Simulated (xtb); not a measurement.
# SiSbNH4S: geometry relaxation (part 1 of 5)

System: SiSbNH4S, SMILES [NH2][Sb]1[SiH2][S]1.
Method: GFN2-xTB (xtb 6.7.1).

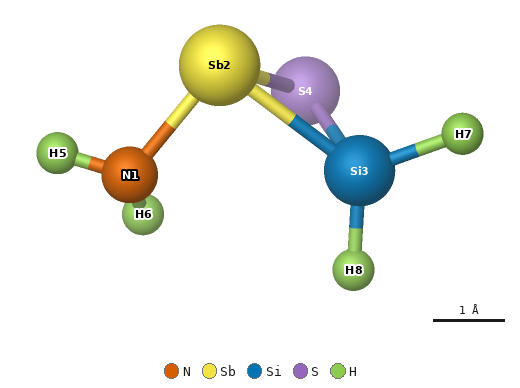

*The structure as given in the input (ball-and-stick view, seen at a tilt; atoms are numbered from 1 in the order of the input). Sticks mark near contacts.*

### The input (coord)
```
$coord
     -1.610556884235      3.067554623583      0.450548502633  n
      1.867937582409      2.074616928659     -0.838754940415  sb
      1.328949897143     -2.391278335363      0.772425553441  si
      0.482258107004     -1.666738441920     -3.231431673110  s
     -2.251778752843      4.865723517470     -0.278545630770  h
     -3.025942854318      1.788247831733     -0.116369334754  h
      3.675214956217     -4.259574965735      0.875094373792  h
     -0.875113271053     -3.283871573068      2.087788319748  h
$end
```

Run on 1 thread of Intel Xeon @ 2.50GHz (Skylake/Cascade Lake), 189 GiB of memory available, shared host.

Launched with:
```bash
xtb coord --ohess extreme -u 0 --gfn 2 -P 1 > coord.out 2> xtb.err
```

### The program's output
```
* xtb version 6.7.1
   ID    Z sym.   atoms
    1    7 n      1
    2   51 sb     2
    3   14 si     3
    4   16 s      4
    5    1 h      5-8

           -------------------------------------------------
          |                Calculation Setup                |
           -------------------------------------------------

          program call               : xtb coord --ohess extreme -u 0 --gfn 2 -P 1
          coordinate file            : coord
          omp threads                :                     1

           -------------------------------------------------
          |                 G F N 2 - x T B                 |
           -------------------------------------------------

      * Hamiltonian:
        H0-scaling (s, p, d)           1.850000    2.230000    2.230000
        zeta-weighting                 0.500000
      * Dispersion:
        s8                             2.700000
        a1                             0.520000
        a2                             5.000000
        s9                             5.000000
      * Repulsion:
        kExp                           1.500000    1.000000
        rExp                           1.000000
      * Coulomb:
        alpha                          2.000000
        third order                    shell-resolved
        anisotropic                    true
        a3                             3.000000
        a5                             4.000000
        cn-shift                       1.200000
        cn-exp                         4.000000
        max-rad                        5.000000

          ...................................................
          :                      SETUP                      :
          :.................................................:
          :  # basis functions                  38          :
          :  # atomic orbitals                  35          :
          :  # shells                           15          :
          :  # electrons                        24          :
          :  max. iterations                   250          :
          :  Hamiltonian                  GFN2-xTB          :
          :  restarted?                      false          :
          :  GBSA solvation                  false          :
          :  PC potential                    false          :
          :  electronic temp.          300.0000000     K    :
          :  accuracy                    1.0000000          :
          :  -> integral cutoff          0.2500000E+02      :
          :  -> integral neglect         0.1000000E-07      :
          :  -> SCF convergence          0.1000000E-05 Eh   :
          :  -> wf. convergence          0.1000000E-03 e    :
          :  Broyden damping             0.4000000          :
          :  net charge                          0          :
          :  unpaired electrons                  0          :
          ...................................................

 iter      E             dE          RMSdq      gap      omega  full diag
   1    -11.9871664 -0.119872E+02  0.115E+01    2.33       0.0  T
   2    -11.8929434  0.942230E-01  0.889E+00    2.71       1.0  T
   3    -12.1473901 -0.254447E+00  0.620E+00    2.63       1.0  T
   4    -12.2262245 -0.788344E-01  0.290E+00    2.64       1.0  T
   5    -12.2264749 -0.250471E-03  0.149E+00    2.61       1.0  T
   6    -12.2326169 -0.614193E-02  0.672E-01    2.67       1.0  T
   7    -12.2326434 -0.265360E-04  0.280E-01    2.67       1.0  T
   8    -12.2327246 -0.811792E-04  0.117E-01    2.66       1.0  T
   9    -12.2327154  0.917798E-05  0.937E-02    2.66       1.0  T
  10    -12.2327245 -0.912198E-05  0.304E-02    2.66       1.2  T
  11    -12.2327254 -0.876902E-06  0.598E-03    2.66       5.9  T
  12    -12.2327255 -0.516281E-07  0.674E-03    2.66       5.2  T
  13    -12.2327255 -0.348600E-07  0.240E-03    2.66      14.7  T
  14    -12.2327255 -0.520703E-08  0.633E-04    2.66      55.8  T
  15    -12.2327255 -0.420695E-10  0.288E-04    2.66     122.8  T

   *** convergence criteria satisfied after 15 iterations ***

         #    Occupation            Energy/Eh            Energy/eV
      -------------------------------------------------------------
         1        2.0000           -0.8204048             -22.3244
       ...           ...                  ...                  ...
         6        2.0000           -0.4641465             -12.6301
         7        2.0000           -0.4465715             -12.1518
         8        2.0000           -0.4156963             -11.3117
         9        2.0000           -0.4045712             -11.0089
        10        2.0000           -0.3890822             -10.5875
        11        2.0000           -0.3615497              -9.8383
        12        2.0000           -0.3531221              -9.6089 (HOMO)
        13                         -0.2552959              -6.9470 (LUMO)
        14                         -0.2218191              -6.0360
        15                         -0.2091450              -5.6911
        16                         -0.1814126              -4.9365
        17                         -0.1697493              -4.6191
       ...                                ...                  ...
        35                          1.0035357              27.3076
      -------------------------------------------------------------
                  HL-Gap            0.0978262 Eh            2.6620 eV
             Fermi-level           -0.3042090 Eh           -8.2779 eV

 SCC (total)                   0 d,  0 h,  0 min,  0.023 sec
 SCC setup                      ...        0 min,  0.000 sec (  1.030%)
 Dispersion                     ...        0 min,  0.000 sec (  0.457%)
 classical contributions        ...        0 min,  0.000 sec (  0.165%)
 integral evaluation            ...        0 min,  0.003 sec ( 14.082%)
 iterations                     ...        0 min,  0.013 sec ( 56.778%)
 molecular gradient             ...        0 min,  0.006 sec ( 25.670%)
 printout                       ...        0 min,  0.000 sec (  1.636%)

         :::::::::::::::::::::::::::::::::::::::::::::::::::::
         ::                     SUMMARY                     ::
         :::::::::::::::::::::::::::::::::::::::::::::::::::::
         :: total energy             -12.180114583823 Eh    ::
         :: gradient norm              0.082753457609 Eh/a0 ::
         :: HOMO-LUMO gap              2.661985706067 eV    ::
         ::.................................................::
         :: SCC energy               -12.232722322583 Eh    ::
         :: -> isotropic ES            0.046944049172 Eh    ::
         :: -> anisotropic ES         -0.000166071969 Eh    ::
         :: -> anisotropic XC          0.004774037974 Eh    ::
         :: -> dispersion             -0.006820483692 Eh    ::
         :: repulsion energy           0.052607738760 Eh    ::
         :: add. restraining           0.000000000000 Eh    ::
         :: total charge              -0.000000000000 e     ::
         :::::::::::::::::::::::::::::::::::::::::::::::::::::

      -----------------------------------------------------------
     |                   =====================                   |
     |                        A N C O P T                        |
     |                   =====================                   |
     |               Approximate Normal Coordinate               |
     |                Rational Function Optimizer                |
      -----------------------------------------------------------
      -----------------------------------------------------------
     |                   =====================                   |
     |                        A N C O P T                        |
     |                   =====================                   |
     |               Approximate Normal Coordinate               |
     |                Rational Function Optimizer                |
      -----------------------------------------------------------

          ...................................................
          :                      SETUP                      :
          :.................................................:
          :   optimization level           extreme          :
          :   max. optcycles                   200          :
          :   ANC micro-cycles                  20          :
          :   degrees of freedom                18          :
          :.................................................:
          :   RF solver                   davidson          :
          :   write xtbopt.log                true          :
          :   linear?                        false          :
          :   energy convergence         0.5000000E-07 Eh   :
          :   grad. convergence          0.5000000E-04 Eh/α :
          :   maxmium RF displ.          1.0000000          :
          :   Hlow (freq-cutoff)         0.1000000E-01      :
          :   Hmax (freq-cutoff)         5.0000000          :
          :   S6 in model hess.         20.0000000          :
          ...................................................

generating ANC from exact Hessian ...
Using Lindh-Hessian (1995)
 Shifting diagonal of input Hessian by    9.5287688029890138E-003
 Lowest  eigenvalues of input Hessian
    0.000000    0.000000    0.000000    0.000000    0.000000    0.000000
    0.010000    0.010177    0.010699    0.011492    0.013033    0.015480
    0.020355    0.029016    0.035682    0.039883    0.066804    0.137913
 Highest eigenvalues
    0.155992    0.301814    0.306981    0.585062    0.910959    1.055849

........................................................................
.............................. CYCLE    1 ..............................
........................................................................

 iter      E             dE          RMSdq      gap      omega  full diag
   1    -12.2327255 -0.122327E+02  0.116E-04    2.66       0.0  T
   2    -12.2327255 -0.123990E-11  0.628E-05    2.66     563.1  T
   3    -12.2327255  0.244960E-11  0.555E-05    2.66     637.4  T
     SCC iter.                  ...        0 min,  0.004 sec
     gradient                   ...        0 min,  0.006 sec
 * total energy  :   -12.1801146 Eh     change       -0.3165823E-10 Eh
   gradient norm :     0.0827534 Eh/α   predicted     0.0000000E+00 (-100.00%)
   displ. norm   :     0.2413577 α      lambda       -0.1389764E-01
   maximum displ.:     0.1466779 α      in ANC's #13, #14, #11, ...

........................................................................
.............................. CYCLE    2 ..............................
........................................................................

 iter      E             dE          RMSdq      gap      omega  full diag
   1    -12.2554287 -0.122554E+02  0.130E+00    2.54       0.0  T
   2    -12.2551185  0.310189E-03  0.108E+00    2.54       1.0  T
   3    -12.2538670  0.125148E-02  0.809E-01    2.53       1.0  T
   4    -12.2552296 -0.136259E-02  0.437E-01    2.54       1.0  T
   5    -12.2557133 -0.483634E-03  0.127E-01    2.53       1.0  T
   6    -12.2557161 -0.284304E-05  0.797E-02    2.53       1.0  T
   7    -12.2557164 -0.242425E-06  0.589E-02    2.53       1.0  T
   8    -12.2557180 -0.160659E-05  0.157E-02    2.53       2.2  T
   9    -12.2557181 -0.141950E-06  0.315E-03    2.53      11.2  T
  10    -12.2557181 -0.177331E-08  0.147E-03    2.53      24.1  T
  11    -12.2557181 -0.518787E-09  0.455E-04    2.53      77.7  T
  12    -12.2557181 -0.291095E-09  0.938E-05    2.53     376.8  T
     SCC iter.                  ...        0 min,  0.009 sec
     gradient                   ...        0 min,  0.006 sec
 * total energy  :   -12.1888914 Eh     change       -0.8776824E-02 Eh
   gradient norm :     0.0285887 Eh/α   predicted    -0.7353611E-02 ( -16.22%)
   displ. norm   :     0.2389837 α      lambda       -0.3634679E-02
   maximum displ.:     0.1510025 α      in ANC's #10, #6, #11, ...

........................................................................
.............................. CYCLE    3 ..............................
........................................................................

 iter      E             dE          RMSdq      gap      omega  full diag
   1    -12.2698096 -0.122698E+02  0.883E-01    2.77       0.0  T
   2    -12.2698856 -0.759628E-04  0.860E-01    2.76       1.0  T
   3    -12.2700387 -0.153166E-03  0.568E-01    2.76       1.0  T
   4    -12.2687594  0.127933E-02  0.659E-01    2.77       1.0  T
   5    -12.2700636 -0.130418E-02  0.190E-01    2.76       1.0  T
   6    -12.2700746 -0.110461E-04  0.717E-02    2.76       1.0  T
   7    -12.2700754 -0.777886E-06  0.367E-02    2.76       1.0  T
   8    -12.2700760 -0.564583E-06  0.111E-02    2.76       3.2  T
   9    -12.2700760 -0.152666E-07  0.349E-03    2.76      10.1  T
  10    -12.2700760 -0.140296E-08  0.133E-03    2.76      26.6  T
  11    -12.2700760 -0.839986E-10  0.302E-04    2.76     117.1  T
  12    -12.2700760 -0.520224E-10  0.748E-05    2.76     472.9  T
     SCC iter.                  ...        0 min,  0.009 sec
     gradient                   ...        0 min,  0.005 sec
 * total energy  :   -12.1885080 Eh     change        0.3834297E-03 Eh
   gradient norm :     0.0294787 Eh/α   predicted    -0.1921135E-02 (-601.04%)
   displ. norm   :     0.1542904 α      lambda       -0.3230275E-02
   maximum displ.:     0.1078053 α      in ANC's #10, #11, #7, ...

........................................................................
.............................. CYCLE    4 ..............................
........................................................................
```

Run time: the xtb run behind this (8 atoms in its input) took 1.2 s on one thread of Intel Xeon at 2.5 GHz (Skylake/Cascade Lake). The machine was shared with other jobs.
